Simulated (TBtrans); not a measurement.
# Conductance against thickness: layers of Al in Ta(110), on the host's sites

Runs of layers of Al in Ta(110), on the host's sites, by PBEsol in SIESTA and TBtrans, DZP basis; each point is a run of its own. The atoms stand where they were built, without relaxation. Spin–orbit coupling is left out. Both spins are treated alike.

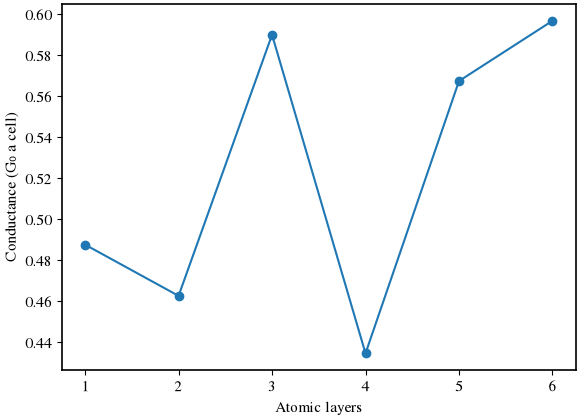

With one layer the conductance is 0.488 G₀ a cell, with six it is 0.597. It rises and falls from point to point rather than steadily; interference in the film and the limited mesh of k-points can both do that. In the plane the film is squeezed or stretched to the host's lattice.

```
Atomic layers  Conductance (G₀ a cell)
            1                    0.488
            2                    0.463
            3                    0.590
            4                    0.435
            5                    0.567
            6                    0.597
```

Unless a measurement is named, the values are calculated.

Wall times in the study that this comes from, which may hold more runs than are used here (TBtrans, transmission, PBEsol, k-mesh 8×10×2, basis DZP, transverse mesh 16×18), all on 4 MPI ranks of Arm Neoverse V1, shared host:

| formula | atoms | wall time |
| --- | --- | --- |
| Ta13Al | 14 | 90 s |
| Ta6Al | 14 | 90 s |
| Ta13Al3 | 16 | 95 s |
| Ta3Al | 16 | 93 s |
| Ta13Al5 | 18 | 95 s |
| Ta2Al | 18 | 95 s |

Each time is that of one step. Some steps read the files of earlier runs, which need not all be listed here.
